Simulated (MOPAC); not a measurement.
# PM7- run of BSiH5O2 (SMILES OB[SiH2]O)

What is the electrostatic solvation energy at fixed shape (COSMO, methanol) of BSiH5O2 at PM7-? 

Program for the calculation: MOPAC 23.2.5.

9 further runs of the same task are left out: 2 that didn't finish, 7 set aside as unsound or not needed.

### 1 The structure to begin with

BSiH5O2 has 9 atoms, charge 0, and is taken as a singlet. As SMILES, `OB[SiH2]O`. The shape is that of a GFN2-xTB optimisation. This is one conformer, not always the lowest.

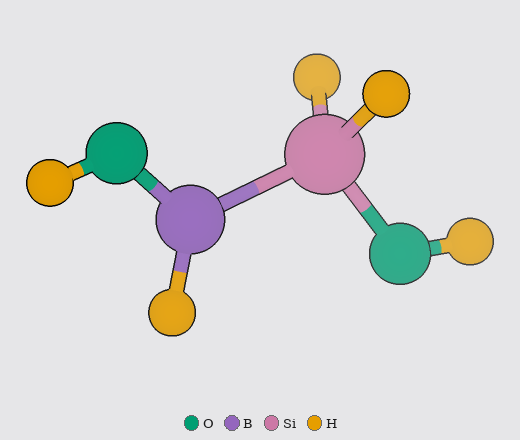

Viewed from a chosen angle; oxygen teal, boron purple, silicon pink, hydrogen amber.

### 2 The charge distribution at PM7-

run.mop reads:

```
pm7- 1scf disp itry=50 shift=-20 super aux(precision=6) t=10m threads=1
BH5O2Si, PM7-

O     -1.438150     0.357800     1.544350
B     -1.088150     0.099180     0.282090
Si     0.835530    -0.041910    -0.082710
O      0.960050    -0.402460    -1.679600
H     -2.371770     0.435070     1.752860
H     -1.931060    -0.027800    -0.545900
H      1.644110     1.172450     0.160340
H      1.578580    -1.079190     0.664780
H      1.810850    -0.513140    -2.096210
```

On the command line:

```console
$ mopac run.mop
```

run.out:

```text
MOPAC v23.2.5
PM7- CALCULATION RESULTS
[...]
           Empirical Formula: H5 O2 B Si  =     9 atoms
      MOLECULAR POINT GROUP   :   Cs
[...]
     SCF FIELD WAS ACHIEVED
[...]
                              SUM =       -131.40674 KCAL/MOL = FINAL HEAT OF FORMATION
          TOTAL ENERGY            =       -817.78734 EV
          ELECTRONIC ENERGY       =      -2085.74638 EV
          CORE-CORE REPULSION     =       1267.95904 EV
          COSMO AREA              =        114.14 SQUARE ANGSTROMS
          COSMO VOLUME            =        100.79 CUBIC ANGSTROMS
          IONIZATION POTENTIAL    =         10.187196 EV
          HOMO LUMO ENERGIES (EV) =        -10.187 -0.240
          NO. OF FILLED LEVELS    =         12
          MOLECULAR WEIGHT        =         75.9338         POINT GROUP:  Cs
[...]
                             CARTESIAN COORDINATES
   1    O       -1.438150000     0.357800000     1.544350000
   2    B       -1.088150000     0.099180000     0.282090000
   3   Si        0.835530000    -0.041910000    -0.082710000
   4    O        0.960050000    -0.402460000    -1.679600000
   5    H       -2.371770000     0.435070000     1.752860000
   6    H       -1.931060000    -0.027800000    -0.545900000
   7    H        1.644110000     1.172450000     0.160340000
   8    H        1.578580000    -1.079190000     0.664780000
   9    H        1.810850000    -0.513140000    -2.096210000
           Empirical Formula: H5 O2 B Si  =     9 atoms
      MOLECULAR POINT GROUP   :   Cs
[...]
              NET ATOMIC CHARGES AND DIPOLE CONTRIBUTIONS
  ATOM NO.   TYPE          CHARGE      No. of ELECS.   s-Pop       p-Pop       d-Pop
    1          O          -0.538080        6.5381     1.74076     4.79732
    2          B           0.209622        2.7904     0.76959     2.02079
    3         Si           0.198198        3.8018     0.89997     2.70343     0.19841
    4          O          -0.717721        6.7177     1.72784     4.98988
    5          H           0.339115        0.6609     0.66088
    6          H           0.046950        0.9531     0.95305
    7          H           0.047037        0.9530     0.95296
    8          H           0.047297        0.9527     0.95270
    9          H           0.367582        0.6324     0.63242
 DIPOLE           X         Y         Z       TOTAL
 POINT-CHG.    -0.264     0.339     1.222     1.296
 HYBRID        -0.497    -0.071    -0.283     0.576
 SUM           -0.761     0.268     0.940     1.239
[...]
 * JOB ENDED NORMALLY *
[...]
```

It took 0.02 s on 1 thread of Arm Neoverse V1, shared host.

Atomic charges (e):

| atom | program's own |
| --- | --- |
| O1 | -0.538 |
| B2 | +0.210 |
| Si3 | +0.198 |
| O4 | -0.718 |
| H5 | +0.339 |
| H6 | +0.047 |
| H7 | +0.047 |
| H8 | +0.047 |
| H9 | +0.368 |

### 3 Energy and one-electron properties at PM7- (COSMO methanol)

mol.mop reads:

```
PM7- SHIFT=-20 SUPER ITRY=50 1SCF EPS=32.6 SINGLET DISP THREADS=1 AUX(PRECISION=6)
PM7- properties

O     -1.438150     0.357800     1.544350
B     -1.088150     0.099180     0.282090
Si     0.835530    -0.041910    -0.082710
O      0.960050    -0.402460    -1.679600
H     -2.371770     0.435070     1.752860
H     -1.931060    -0.027800    -0.545900
H      1.644110     1.172450     0.160340
H      1.578580    -1.079190     0.664780
H      1.810850    -0.513140    -2.096210
```

On the command line:

```console
$ mopac mol.mop
```

mol.out:

```text
MOPAC v23.2.5
PM7- CALCULATION RESULTS
[...]
           Empirical Formula: H5 O2 B Si  =     9 atoms
      MOLECULAR POINT GROUP   :   Cs
[...]
     SCF FIELD WAS ACHIEVED
[...]
                              SUM =       -139.70950 KCAL/MOL = FINAL HEAT OF FORMATION
          VAN DER WAALS AREA      =        114.14 SQUARE ANGSTROMS
          TOTAL ENERGY            =       -818.14738 EV
          ELECTRONIC ENERGY       =       -712.64396 EV
          CORE-CORE REPULSION     =       -105.50343 EV
          DIELECTRIC ENERGY       =         -0.39342 EV
          COSMO AREA              =        114.14 SQUARE ANGSTROMS
          COSMO VOLUME            =        100.79 CUBIC ANGSTROMS
          IONIZATION POTENTIAL    =         10.250174 EV
          HOMO LUMO ENERGIES (EV) =        -10.250 -0.272
          NO. OF FILLED LEVELS    =         12
[...]
                             CARTESIAN COORDINATES
   1    O       -1.438150000     0.357800000     1.544350000
   2    B       -1.088150000     0.099180000     0.282090000
   3   Si        0.835530000    -0.041910000    -0.082710000
   4    O        0.960050000    -0.402460000    -1.679600000
   5    H       -2.371770000     0.435070000     1.752860000
   6    H       -1.931060000    -0.027800000    -0.545900000
   7    H        1.644110000     1.172450000     0.160340000
   8    H        1.578580000    -1.079190000     0.664780000
   9    H        1.810850000    -0.513140000    -2.096210000
           Empirical Formula: H5 O2 B Si  =     9 atoms
      MOLECULAR POINT GROUP   :   Cs
[...]
              NET ATOMIC CHARGES AND DIPOLE CONTRIBUTIONS
  ATOM NO.   TYPE          CHARGE      No. of ELECS.   s-Pop       p-Pop       d-Pop
    1          O          -0.575747        6.5757     1.73825     4.83749
    2          B           0.216280        2.7837     0.76884     2.01488
    3         Si           0.188286        3.8117     0.90347     2.71211     0.19613
    4          O          -0.774916        6.7749     1.72650     5.04841
    5          H           0.379375        0.6206     0.62063
    6          H           0.048645        0.9514     0.95136
    7          H           0.058064        0.9419     0.94194
    8          H           0.059807        0.9402     0.94019
    9          H           0.400207        0.5998     0.59979
 DIPOLE           X         Y         Z       TOTAL
 POINT-CHG.    -0.351     0.391     1.472     1.563
 HYBRID        -0.469    -0.073    -0.321     0.573
 SUM           -0.820     0.318     1.151     1.448
[...]
 * JOB ENDED NORMALLY *
[...]
```

Wall time 0.04 s (1 thread of Arm Neoverse V1, shared host).

Atomic charges (e):

```csv
atom,program's own
O1,-0.576
B2,+0.216
Si3,+0.188
O4,-0.775
H5,+0.379
H6,+0.049
H7,+0.058
H8,+0.060
H9,+0.400
```

### 4 Results

At PM7-:

| quantity | value |
| --- | --- |
| gas phase: total energy | -30.05313 Eh |
| gas phase: dipole moment | 1.24 D |
| gas phase: HOMO energy | -10.19 eV |
| gas phase: LUMO energy | -0.24 eV |
| gas phase: HOMO–LUMO gap | 9.95 eV |
| gas phase: heat of formation | -131.4 kcal/mol |
| COSMO, methanol: total energy | -30.06636 Eh |
| COSMO, methanol: dipole moment | 1.45 D |
| COSMO, methanol: HOMO energy | -10.25 eV |
| COSMO, methanol: LUMO energy | -0.27 eV |
| COSMO, methanol: HOMO–LUMO gap | 9.98 eV |
| COSMO, methanol: heat of formation | -139.7 kcal/mol |
| energy change from gas to solvent at fixed shape | -0.360 eV |

In words: The solvent model (COSMO, methanol) lowers the energy by 0.36 eV (−8.3 kcal/mol) at the same shape. It holds the electrostatic part alone, without cavity or dispersion terms.
